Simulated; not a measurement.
# Decaying states in the gap of HfZrN2Cl2

Aim: relax a made-up compound, HfZrN2Cl2, and see how good a tunnel barrier it would be. It is built by putting Zr for part of the Hf in the HfNCl structure of space group R-3m, with the volume rescaled by atomic radii. The parent structure comes from the Materials Project.

Method: PBE DFT, plane waves, PAW files, in the first sound run; inputs show where later runs differ.

The structure was built from a prototype and need not be the compound's stable phase.

### Step 1. Starting point

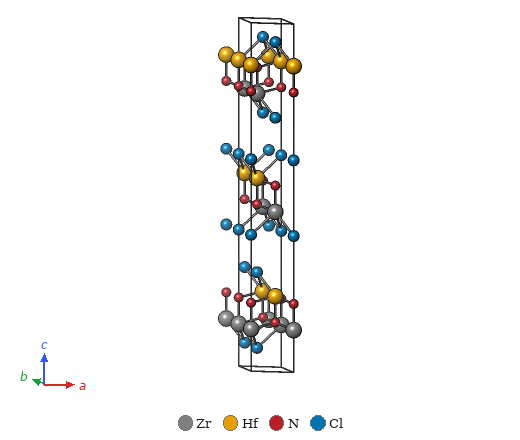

Start, viewed slightly off an axis; zirconium grey, hafnium orange, nitrogen red, chlorine blue. 1×2×1 cells are drawn. This picture shows the conventional cell, with its axes. Bonds to atoms that aren't drawn are left out. Some periodic images of atoms are drawn too.

Coordinates:

```cif
data_structure
_symmetry_space_group_name_H-M 'P 1'
_symmetry_Int_Tables_number 1
_cell_length_a 9.7430
_cell_length_b 9.7430
_cell_length_c 9.7430
_cell_angle_alpha 21.081
_cell_angle_beta 21.081
_cell_angle_gamma 21.081
_cell_volume 104.79
loop_
_atom_site_label
_atom_site_type_symbol
_atom_site_fract_x
_atom_site_fract_y
_atom_site_fract_z
_atom_site_occupancy
Zr1 Zr 0.87876 0.87876 0.87876 1
Hf2 Hf 0.12124 0.12124 0.12124 1
N3 N 0.80344 0.80344 0.80344 1
N4 N 0.19656 0.19656 0.19656 1
Cl5 Cl 0.60860 0.60860 0.60860 1
Cl6 Cl 0.39140 0.39140 0.39140 1
```

### Step 2. Cell and atoms at rest

The substituted atoms don't fit the parent's cell, so cell and atoms relax together. A small smearing keeps the run stable in case the gap closes on the way.

File input.yaml:

```yaml
crystal:
  lattice:
    - [1.7822934483, 1.0290076021, 9.5231578063]
    - [-1.7822934483, 1.0290076021, 9.5231578063]
    - [0.0, -2.0580152043, 9.5231578063]
  atoms:
    - { symbol: Zr, position: [0.87876347, 0.87876347, 0.87876347] }
    - { symbol: Hf, position: [0.12123653, 0.12123653, 0.12123653] }
    - { symbol: "N", position: [0.80344154, 0.80344154, 0.80344154] }
    - { symbol: "N", position: [0.19655846, 0.19655846, 0.19655846] }
    - { symbol: Cl, position: [0.60859855, 0.60859855, 0.60859855] }
    - { symbol: Cl, position: [0.39140145, 0.39140145, 0.39140145] }
kpoints:
  mp_grid: { grid: [8, 8, 8] }
scf:
  occupations: { method: gaussian, width: 0.03 }
hamiltonian:
  xc: pbe
output:
  forces: true
  stress: true
relax:
  f_tol: 0.02
  max_steps: 60
  cell: {}
```

Started as:

```sh
$ dft run input.yaml --threads 2 --pin off --max-ram 4096MiB --backend cpu --events-out ev --progress --plain --runs-dir out
```

Numbers of over 12 decimals in the logs are rounded to 6 here.

Log:

```text
basis.fft_grid_basis auto: the FFT boxes are laid along the combinations [[1, 0, -1], [0, 1, -1], [0, 0, 1]] of the cell's own vectors, 3.565, 3.565 and 9.743 Å long. The dense box has 24×24×72 points. Along the cell's own vectors, as sized, it would have 72×72×72, 9.00 times as many. Of the 6 symmetry operations that the crystal satisfies within crystal.symmetry.tolerance (time reversal apart; of a slab, those that  [...]
Engine: dft, x86_64-unknown-linux-gnu
Pseudopotentials: kind: paw
Pseudopotential: Zr, paw, valence charge 12, recommended cutoff 420 eV (normal), Zr.paw
Pseudopotential: Hf, paw, valence charge 26, recommended cutoff 420 eV (normal), Hf.paw
Pseudopotential: N, paw, valence charge 5, recommended cutoff 420 eV (normal), N.paw
Pseudopotential: Cl, paw, valence charge 7, recommended cutoff 420 eV (normal), Cl.paw
Functional definition: PBE
  parameter kappa = 0.804
  parameter beta = 0.066725
  exchange = pbe_x(kappa = kappa, mu = beta*pi^2/3)
  correlation = pbe_c(beta = beta)
Crystal: 6 atoms, lattice volume = 104.792 Å³
Basis set: ecut = 420 eV, 2011 PW (Γ), FFT grids on a1−a3, a2−a3, a3, exchange–correlation on 48×48×144 points (8 copies of the dense FFT grid, shifted against one another)
Bands: 38, of which v1, the nominal top of the filled ones, is band 31 counted from 1 (30 counted from 0)
Symmetry: 6 space group operations
Space group: R3m (ITA 160), of the structure as read, at distance tolerance 4.7e-5 Å
k-points: 65 of 512 (time reversal used)
Non-local potential: Zr, projectors of the file, l = 0: 3, l = 1: 2, l = 2: 2, l = 3: 2
Non-local potential: Hf, projectors of the file, l = 0: 3, l = 1: 2, l = 2: 2, l = 3: 3
Non-local potential: N, projectors of the file, l = 0: 2, l = 1: 2, l = 2: 1
Non-local potential: Cl, projectors of the file, l = 0: 2, l = 1: 2, l = 2: 2
PAW form: soft (Blöchl's): semilocal exchange-correlation on the pseudo side does not see the compensation charge
PAW one-centre angular grid: Zr, 590 points (default); XC on 64 Gauss nodes
PAW one-centre angular grid: Hf, 590 points (default); XC on 64 Gauss nodes
PAW one-centre angular grid: N, 110 points (default); XC on 64 Gauss nodes
PAW one-centre angular grid: Cl, 110 points (default); XC on 64 Gauss nodes
Initial density: superposition of atomic densities (neutral atoms: chi_scale 0, normalization atom), corrected by the library's trained network
Initial wavefunctions: pseudopotential atomic-orbital guess
Functional: x = pbe(κ = 0.804, μ = 0.219515), c = pbe(β = 0.066725)
SCF iter   1: F=—  HF=-22843.077252 eV  |F-HF|=—  |Δ(HF+E_count)|=         —  Δρ=3.16e-3  dr2=2.84e-2  ethr=1.77e-3  ⟨swp⟩=6.5  Hψ=9282  notcnv=0
preconditioner: auto → Resta (q_TF=auto, 2.500 Å⁻¹)  ε∞=4.5  [insulator: Δε(μ)=2.118 eV  Ē_g=14.068 eV  σ=0.030 eV  W_gap=1.00  n_scr=30 (ndim 8)  ℏωp=26.2 eV  f_vac=0.125  D(μ)=0.00/eV (n_scr^D=0)  ε∞_Penn≈4.5]
SCF iter   2: F=—  HF=-22843.072999 eV  |F-HF|=—  |Δ(HF+E_count)|=   4.25e-3  Δρ=1.75e-3  dr2=4.04e-3  ethr=4.58e-5  ⟨swp⟩=2.0  Hψ=4699  notcnv=0  defer=118
SCF iter   3: F=—  HF=-22843.073243 eV  |F-HF|=—  |Δ(HF+E_count)|=   2.44e-4  Δρ=7.79e-4  dr2=8.92e-4  ethr=6.52e-6  ⟨swp⟩=2.0  Hψ=3732  notcnv=0  defer=118
SCF iter   4: F=—  HF=-22843.073351 eV  |F-HF|=—  |Δ(HF+E_count)|=   1.09e-4  Δρ=2.85e-4  dr2=9.68e-5  ethr=1.44e-6  ⟨swp⟩=2.0  Hψ=3596  notcnv=0  defer=118
SCF iter   5: F=—  HF=-22843.073372 eV  |F-HF|=—  |Δ(HF+E_count)|=   2.07e-5  Δρ=8.92e-5  dr2=9.67e-6  ethr=1.56e-7  ⟨swp⟩=2.0  Hψ=3915  notcnv=0  defer=118
SCF iter   6: F=—  HF=-22843.073377 eV  |F-HF|=—  |Δ(HF+E_count)|=   4.90e-6  Δρ=4.88e-5  dr2=3.18e-6  ethr=1.56e-8  ⟨swp⟩=2.0  Hψ=4372  notcnv=0  defer=118
SCF iter   7: F=—  HF=-22843.073378 eV  |F-HF|=—  |Δ(HF+E_count)|=   5.52e-7  Δρ=1.35e-5  dr2=2.83e-7  ethr=5.13e-9  ⟨swp⟩=2.0  Hψ=3652  notcnv=0  defer=118
SCF iter   8: F=—  HF=-22843.073378 eV  |F-HF|=—  |Δ(HF+E_count)|=   3.99e-7  Δρ=1.14e-5  dr2=1.62e-7  ethr=1.61e-10  ⟨swp⟩=5.0  Hψ=9668  notcnv=0
SCF iter   9: F=-22843.073378 eV  HF=-22843.073378 eV  |F-HF|=6.73e-9  |Δ(HF+E_count)|=   3.21e-8  Δρ=2.55e-6  dr2=7.94e-9  ethr=1.61e-10  ⟨swp⟩=4.6  Hψ=8508  notcnv=0
SCF 1 converged in 9 iterations: F = -22843.073378 eV  dr2 = 7.94e-9
  greatest PAW one-centre occupation: 0.999 electrons in one spin orbital (limit 2), on the Hf atom at site 1 (counted from 0), in its partial waves of l = 0
relax step   1: F+E_penalty+E_count = -22843.07337791 eV  Δ(F+E_penalty+E_count) = +0.000e0 eV  max|allowed force component| = 5.344e-1 eV/Å  Δτ_max = 0.0000 Å  P = +4.796 GPa  Ω = 104.792 Å³  (9 SCF iters, dr2 threshold 1.00e-7 eV, accepted)
Crystal: 6 atoms, lattice volume = 110.824 Å³
Basis set: ecut = 420 eV, 2139 PW (Γ), FFT grids on a1−a3, a2−a3, a3, exchange–correlation on 48×48×144 points (8 copies of the dense FFT grid, shifted against one another)
Initial density: handed on by an earlier stage of this run
Initial wavefunctions: those handed on with the density
iter 1 solved again at ethr=8.29e-4 eV; its pass at ethr=3.10e-3 eV (dr2=5.14e-1 eV) is discarded
SCF iter   1: F=—  HF=-22843.237259 eV  |F-HF|=—  |Δ(HF+E_count)|=         —  Δρ=1.05e-2  dr2=5.20e-1  ethr=8.29e-4  ⟨swp⟩=1.2  Hψ=12865  notcnv=0
preconditioner: auto → Resta (q_TF=auto, 2.477 Å⁻¹)  ε∞=4.4  [insulator: Δε(μ)=2.058 eV  Ē_g=13.880 eV  σ=0.030 eV  W_gap=1.00  n_scr=30 (ndim 8)  ℏωp=25.4 eV  f_vac=0.148  D(μ)=0.00/eV (n_scr^D=0)  ε∞_Penn≈4.4]
SCF iter   2: F=—  HF=-22843.139145 eV  |F-HF|=—  |Δ(HF+E_count)|=   9.81e-2  Δρ=4.27e-3  dr2=5.63e-2  ethr=8.29e-4  ⟨swp⟩=2.2  Hψ=3551  notcnv=0
SCF iter   3: F=—  HF=-22843.126270 eV  |F-HF|=—  |Δ(HF+E_count)|=   1.29e-2  Δρ=2.03e-3  dr2=1.28e-2  ethr=9.08e-5  ⟨swp⟩=2.6  Hψ=3862  notcnv=0  defer=119
SCF iter   4: F=—  HF=-22843.123213 eV  |F-HF|=—  |Δ(HF+E_count)|=   3.06e-3  Δρ=1.01e-3  dr2=1.54e-3  ethr=2.07e-5  ⟨swp⟩=2.0  Hψ=3445  notcnv=0  defer=119
SCF iter   5: F=—  HF=-22843.123056 eV  |F-HF|=—  |Δ(HF+E_count)|=   1.57e-4  Δρ=3.36e-4  dr2=1.34e-4  ethr=2.49e-6  ⟨swp⟩=2.0  Hψ=4119  notcnv=0  defer=119
SCF iter   6: F=—  HF=-22843.123016 eV  |F-HF|=—  |Δ(HF+E_count)|=   3.96e-5  Δρ=1.63e-4  dr2=2.81e-5  ethr=2.17e-7  ⟨swp⟩=2.0  Hψ=4366  notcnv=0  defer=119
SCF iter   7: F=—  HF=-22843.123046 eV  |F-HF|=—  |Δ(HF+E_count)|=   2.95e-5  Δρ=5.32e-5  dr2=4.14e-6  ethr=4.53e-8  ⟨swp⟩=2.0  Hψ=3567  notcnv=0  defer=119
SCF iter   8: F=—  HF=-22843.123052 eV  |F-HF|=—  |Δ(HF+E_count)|=   6.34e-6  Δρ=3.17e-5  dr2=1.37e-6  ethr=6.67e-9  ⟨swp⟩=2.0  Hψ=3846  notcnv=0  defer=119
[...]
SCF 3 converged in 7 iterations: F = -22843.128583 eV  dr2 = 1.61e-7
relax step   3: F+E_penalty+E_count = -22843.12858345 eV  Δ(F+E_penalty+E_count) = -5.531e-3 eV  max|allowed force component| = 7.833e-2 eV/Å  Δτ_max = 0.0468 Å  P = -0.036 GPa  Ω = 111.060 Å³  energy of the carried Pulay correction = -7.849e-3 eV  (7 SCF iters, dr2 threshold 6.00e-7 eV, accepted)
[... from here on, the SCF cycles and remarks between the steps are left out ...]
relax step   4: F+E_penalty+E_count = -22843.12891883 eV  Δ(F+E_penalty+E_count) = -3.354e-4 eV  max|allowed force component| = 1.822e-2 eV/Å  Δτ_max = 0.0060 Å  P = +0.066 GPa  Ω = 111.287 Å³  energy of the carried Pulay correction = -8.125e-3 eV  (6 SCF iters, dr2 threshold 3.83e-7 eV, accepted)
relax step   5: F+E_penalty+E_count = -22843.12861009 eV  Δ(F+E_penalty+E_count) = +3.087e-4 eV  max|allowed force component| = 2.431e-2 eV/Å  Δτ_max = 0.0097 Å  P = +0.051 GPa  Ω = 111.646 Å³  energy of the carried Pulay correction = -8.560e-3 eV  (8 SCF iters, dr2 threshold 1.09e-8 eV, accepted)
relax step   6: F+E_penalty+E_count = -22843.12845212 eV  Δ(F+E_penalty+E_count) = +1.580e-4 eV  max|allowed force component| = 6.565e-3 eV/Å  Δτ_max = 0.0038 Å  P = +0.010 GPa  Ω = 111.802 Å³  energy of the carried Pulay correction = -8.749e-3 eV  (7 SCF iters, dr2 threshold 3.69e-8 eV, accepted)
relax step   7: F+E_penalty+E_count = -22843.14079200 eV  Δ(F+E_penalty+E_count) = -1.234e-2 eV  max|allowed force component| = 7.841e-3 eV/Å  Δτ_max = 0.0000 Å  P = +0.158 GPa  Ω = 111.802 Å³  stress off target by 2.36e-1 GPa  SCF on the basis re-selected at this cell (its energy is not comparable with the rows above)  (8 SCF iters)
relax step   8: F+E_penalty+E_count = -22843.14027691 eV  Δ(F+E_penalty+E_count) = +5.151e-4 eV  max|allowed force component| = 1.096e-2 eV/Å  Δτ_max = 0.0408 Å  P = +0.060 GPa  Ω = 113.401 Å³  energy of the carried Pulay correction = -1.973e-3 eV  (8 SCF iters, dr2 threshold 1.39e-7 eV, accepted)
relax step   9: F+E_penalty+E_count = -22843.13945705 eV  Δ(F+E_penalty+E_count) = +8.199e-4 eV  max|allowed force component| = 1.013e-2 eV/Å  Δτ_max = 0.0203 Å  P = +0.013 GPa  Ω = 114.215 Å³  energy of the carried Pulay correction = -3.025e-3 eV  (8 SCF iters, dr2 threshold 4.76e-8 eV, accepted)
relax step  10: F+E_penalty+E_count = -22843.13936624 eV  Δ(F+E_penalty+E_count) = +9.081e-5 eV  max|allowed force component| = 2.725e-3 eV/Å  Δτ_max = 0.0022 Å  P = +0.007 GPa  Ω = 114.300 Å³  energy of the carried Pulay correction = -3.138e-3 eV  (7 SCF iters, dr2 threshold 1.12e-8 eV, accepted)
relax step  11: F+E_penalty+E_count = -22843.14296423 eV  Δ(F+E_penalty+E_count) = -3.598e-3 eV  max|allowed force component| = 2.170e-3 eV/Å  Δτ_max = 0.0000 Å  P = +0.028 GPa  Ω = 114.300 Å³  stress off target by 7.01e-2 GPa  SCF on the basis re-selected at this cell (its energy is not comparable with the rows above)  (6 SCF iters)
relax step  12: F+E_penalty+E_count = -22843.14250000 eV  Δ(F+E_penalty+E_count) = +4.642e-4 eV  max|allowed force component| = 5.130e-3 eV/Å  Δτ_max = 0.0135 Å  P = +0.006 GPa  Ω = 114.847 Å³  energy of the carried Pulay correction = -6.520e-4 eV  (8 SCF iters, dr2 threshold 1.23e-8 eV, accepted)
relax step  13: F+E_penalty+E_count = -22843.14165928 eV  Δ(F+E_penalty+E_count) = +8.407e-4 eV  max|allowed force component| = 1.711e-2 eV/Å  Δτ_max = 0.0205 Å  P = +0.048 GPa  Ω = 115.573 Å³  energy of the carried Pulay correction = -1.553e-3 eV  (12 SCF iters, accepted)
relax step  14: F+E_penalty+E_count = -22843.14167145 eV  Δ(F+E_penalty+E_count) = -1.217e-5 eV  max|allowed force component| = 2.282e-3 eV/Å  Δτ_max = 0.0017 Å  P = -0.003 GPa  Ω = 115.584 Å³  energy of the carried Pulay correction = -1.566e-3 eV  (6 SCF iters, dr2 threshold 1.05e-8 eV, accepted)
iter 1 solved again at ethr=1.16e-7 eV; its pass at ethr=3.10e-3 eV (dr2=7.22e-5 eV) is discarded
SCF iter   1: F=—  HF=-22843.143302 eV  |F-HF|=—  |Δ(HF+E_count)|=         —  Δρ=5.37e-5  dr2=4.49e-7  ethr=1.16e-7  ⟨swp⟩=4.0  Hψ=17681  notcnv=0
SCF iter   2: F=—  HF=-22843.143348 eV  |F-HF|=—  |Δ(HF+E_count)|=   4.58e-5  Δρ=2.79e-5  dr2=1.54e-7  ethr=7.25e-10  ⟨swp⟩=2.3  Hψ=4521  notcnv=0
SCF iter   3: F=—  HF=-22843.143350 eV  |F-HF|=—  |Δ(HF+E_count)|=   1.52e-6  Δρ=1.35e-5  dr2=2.33e-8  ethr=2.48e-10  ⟨swp⟩=2.0  Hψ=3894  notcnv=0
SCF iter   4: F=—  HF=-22843.143350 eV  |F-HF|=—  |Δ(HF+E_count)|=   4.43e-7  Δρ=7.55e-7  dr2=3.52e-10  ethr=3.75e-11  ⟨swp⟩=2.0  Hψ=4092  notcnv=0
SCF iter   5: F=—  HF=-22843.143350 eV  |F-HF|=—  |Δ(HF+E_count)|=  3.17e-10  Δρ=4.05e-7  dr2=1.61e-10  ethr=1.00e-12  ⟨swp⟩=5.2  Hψ=10183  notcnv=0
SCF iter   6: F=-22843.143350 eV  HF=-22843.143350 eV  |F-HF|=2.18e-11  |Δ(HF+E_count)|=  2.18e-11  Δρ=1.73e-7  dr2=4.63e-11  ethr=1.00e-12  ⟨swp⟩=3.2  Hψ=10147  notcnv=0
SCF 15 converged in 6 iterations: F = -22843.143350 eV  dr2 = 4.63e-11
relax step  15: F+E_penalty+E_count = -22843.14334999 eV  Δ(F+E_penalty+E_count) = -1.679e-3 eV  max|allowed force component| = 2.450e-3 eV/Å  Δτ_max = 0.0000 Å  P = +0.000 GPa  Ω = 115.584 Å³  stress off target by 1.86e-2 GPa  SCF on the basis re-selected at this cell (its energy is not comparable with the rows above)  (6 SCF iters)
basis re-selected at this cell: Δ(F+E_penalty+E_count) = -1.679e-3 eV, ΔP = +0.004 GPa vs the last step (what re-selecting the basis moved, of the pressure what is left beyond the Pulay correction that the steps carried, after the strain that the cell walked since its last selection, with what the two solves' SCF thresholds leave and, on support functions, any second-order correction that the steps lacked; it is no m [...]
SCF converged after 6 iterations
Free energy (F): -22843.143350 eV
Harris-Foulkes:  -22843.143350 eV  (|F-HF|=2.18e-11)
Internal energy: -22843.143350 eV  (E = F + TS)
E sigma→0 (E₀):  -22843.143350 eV
Fermi energy:    8.778456 eV
--- Per-component energies (eV) ---
  E_band       = -402.847324
  E_kinetic    = 1339.961257
  E_local      = -15036.516201  (includes V_loc(G=0)·N_el)
  E_nonlocal   = -1018.099898
  E_hartree    = 6926.954945
  E_xc         = -797.922687
  E_vxc        = -856.307197  (∫ρ·V_xc dr)
  E_paw        = -11452.834411  (= ΣΔE_a)
  E_vpaw       = 1314.204696  (= ΣTr[D̂ρ^β])
  E_aug_tail   = 0.000399  (compensation charges beyond the density's cutoff)
  E_ewald      = -2804.686754
  E_smearing   = -0.000000  (= −TS)
  E_closure    = 0.000000  (closes the sum)
  Σ components = -22843.143350   (vs F -22843.143350, Δ=0.00e0)
--- Forces (eV/Å), atoms counted from 1 ---
  atom   1  Zr     0.00000000     0.00000000    -0.00223092
  atom   2  Hf     0.00000000    -0.00000000     0.00245034
  atom   3  N      0.00000000     0.00000000    -0.00098117
  atom   4  N      0.00000000    -0.00000000     0.00110347
  atom   5  Cl     0.00000000     0.00000000    -0.00001415
  atom   6  Cl     0.00000000     0.00000000    -0.00032412
  max |Σ_I F_I| component: 3.46e-6 eV/Å
--- Stress (GPa, compression-positive) ---
       -0.008715       0.000000      -0.000000
        0.000000      -0.008715      -0.000000
       -0.000000      -0.000000       0.018640
  P = ⅓ Tr σ = 0.0004 GPa (0.004 kbar)
--- Relaxed structure (12 steps of the walk, 12 accepted, 3 SCFs on fresh bases) ---
  F+E_penalty+E_count = -22843.14334999 eV   max|allowed force component| = 2.450e-3 eV/Å   (the final SCF, on the basis selected at the relaxed cell)
  cell:  # Å, volume = 115.5841 Å³
    - [1.806859, 1.043191, 10.220185]
    - [-1.806859, 1.043191, 10.220185]
    - [-3.065279232816959e-17, -2.086381, 10.220185]
  atoms:
    - { symbol: Zr, position: [0.876071, 0.876071, 0.876071] }
    - { symbol: Hf, position: [0.124156, 0.124156, 0.124156] }
    - { symbol: N, position: [0.804957, 0.804957, 0.804957] }
    - { symbol: N, position: [0.194497, 0.194497, 0.194497] }
    - { symbol: Cl, position: [0.601950, 0.601950, 0.601950] }
    - { symbol: Cl, position: [0.398369, 0.398369, 0.398369] }
```

It took 1.7 min on 2 threads of Intel Xeon Platinum 8559C (Emerald Rapids), shared host; peak memory 0.61 GiB; 3.3 min of CPU time.

Relaxation path:

| step | energy less that of the first step (eV) | largest force component (eV/Å) | pressure (GPa) | volume (Å³) |
| --- | --- | --- | --- | --- |
| 1 | 0.0000 | 0.5344 | 4.80 | 104.79 |
| 2 | -0.0497 | 0.1891 | -1.10 | 110.82 |
| 3 | -0.0552 | 0.0783 | -0.04 | 111.06 |
| 4 | -0.0555 | 0.0182 | 0.07 | 111.29 |
| 5 | -0.0552 | 0.0243 | 0.05 | 111.65 |
| 6 | -0.0551 | 0.0066 | 0.01 | 111.80 |
| 7* | -0.0674 | 0.0078 | 0.16 | 111.80 |
| 8 | -0.0669 | 0.0110 | 0.06 | 113.40 |
| 9 | -0.0661 | 0.0101 | 0.01 | 114.21 |
| 10 | -0.0660 | 0.0027 | 0.01 | 114.30 |
| 11* | -0.0696 | 0.0022 | 0.03 | 114.30 |
| 12 | -0.0691 | 0.0051 | 0.01 | 114.85 |
| 13 | -0.0683 | 0.0171 | 0.05 | 115.57 |
| 14 | -0.0683 | 0.0023 | 0.00 | 115.58 |
| 15* | -0.0700 | 0.0024 | 0.00 | 115.58 |

Relaxation steps marked * repeat the geometry before them on a plane-wave basis chosen anew for their cell, so energy and pressure can jump there.

The run keeps the 6 symmetry operations that it works with, so distortions that break them were not tested.

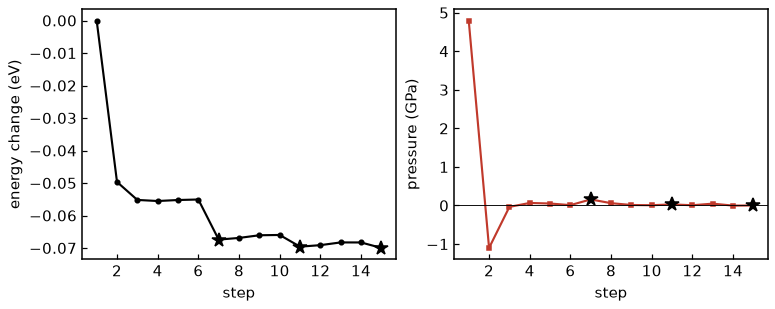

Energy and pressure along the relaxation. Stars mark steps on a basis chosen anew.

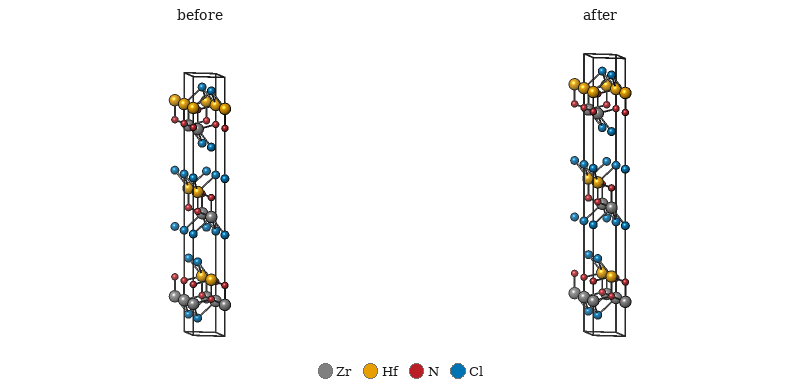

Before and after, at one scale. Bonds to atoms that aren't drawn are left out.

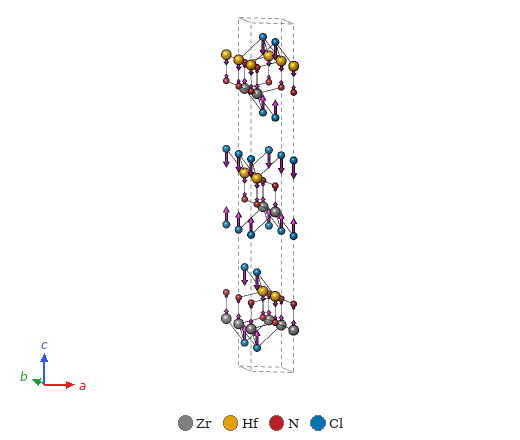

Displacements in the relaxation, exaggerated, measured against the changing cell; the longest in the cell stands for 0.21 Å. Bonds to atoms that aren't drawn are left out. 1×2×1 conventional cells are drawn. Some periodic images of atoms are drawn too.

| conventional cell, symmetrised | before | after | change |
| --- | --- | --- | --- |
| a (Å) | 3.565 | 3.614 | +1.4 % |
| b (Å) | 3.565 | 3.614 | +1.4 % |
| c (Å) | 28.569 | 30.661 | +7.3 % |
| volume (Å³/atom) | 17.47 | 19.26 | +10.3 % |

The atoms that moved most (Å, as changes of fractional coordinates times the final cell):

| atom | dx | dy | dz | length |
| --- | --- | --- | --- | --- |
| Cl6 | 0.000 | 0.000 | 0.214 | 0.214 |
| Cl5 | 0.000 | 0.000 | -0.204 | 0.204 |
| Hf2 | 0.000 | 0.000 | 0.090 | 0.090 |
| Zr1 | 0.000 | 0.000 | -0.083 | 0.083 |
| N4 | 0.000 | 0.000 | -0.063 | 0.063 |
| N3 | 0.000 | 0.000 | 0.046 | 0.046 |

The relaxed structure:

```xyz
6
Lattice="1.8069 1.0432 10.2202 -1.8069 1.0432 10.2202 0.0000 -2.0864 10.2202" Properties=species:S:1:pos:R:3 pbc="T T T"
Zr    0.0000    0.0000   26.8608
Hf    0.0000    0.0000    3.8067
N     0.0000    0.0000   24.6804
N     0.0000    0.0000    5.9634
Cl    0.0000    0.0000   18.4561
Cl    0.0000    0.0000   12.2142
```

This step gave:

* free energy: -22843.1433 eV
* Fermi energy: 8.778 eV
* pressure: 4.03e-4 GPa

The largest force component on a free atom ends at 0.0024 eV/Å.

(Continued in part 2 of 3.)

[Logs are printed without paths, hosts, clocks, repeated set-up lines and the standing remarks that a program may print on its own settings, such as how far it seeks lower states.]

[Hosts, paths, dates, database ids (printed as entryN), source tags and the programs' standing remarks are cut or masked in the printed files.]
